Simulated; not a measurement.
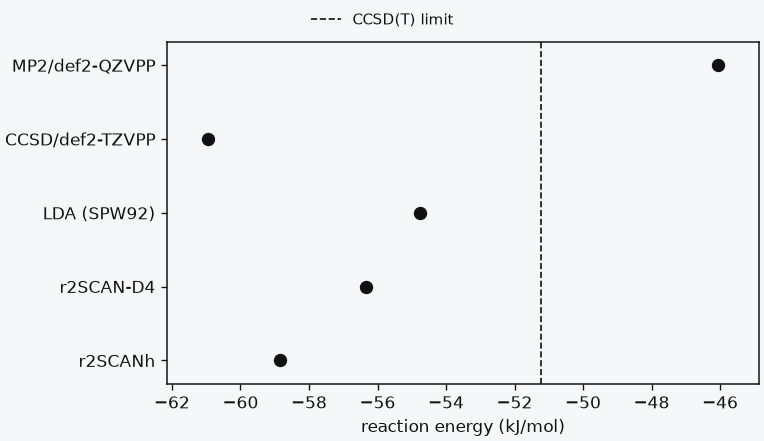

Electronic reaction energy of C₂H₆Mg (C[CH2][MgH]) + H₂ ([H][H]) → MgH₂ ([MgH2]) + C₂H₆ (CC) (SMILES in brackets) at several levels (functionals in def2-TZVPP unless a basis is named), isolated molecules at PBE0-D4 triple-zeta geometries, minima by their frequencies, no zero-point or thermal terms. The line is frozen-core CCSD(T) at the basis limit (MP2 extrapolated from triple and quadruple zeta, plus CCSD(T) less MP2 in a smaller set). No dispersion term is added to r2SCANh. The distance of MP2/def2-QZVPP and CCSD/def2-TZVPP to the limit includes basis error. The limit lies 4.4 kJ/mol from CCSD(T)/def2-TZVPP, so the line itself is uncertain by a part of that.

### Which level comes closest to the line (CCSD(T) limit), and which misses most?

Closest LDA (SPW92) (−54.8 kJ/mol), against −51.2 kJ/mol; farthest CCSD/def2-TZVPP (−60.9 kJ/mol).

### Give the values.

| level | kJ/mol | less CCSD(T) limit |
| --- | --- | --- |
| MP2/def2-QZVPP | −46.1 | 5.2 |
| CCSD/def2-TZVPP | −60.9 | −9.7 |
| LDA (SPW92) | −54.8 | −3.5 |
| r2SCAN-D4 | −56.3 | −5.1 |
| r2SCANh | −58.8 | −7.6 |
| CCSD(T) limit | −51.2 | 0.0 |

Note: outer-core shells are correlated without core-valence functions, which makes the correlated values less sure.
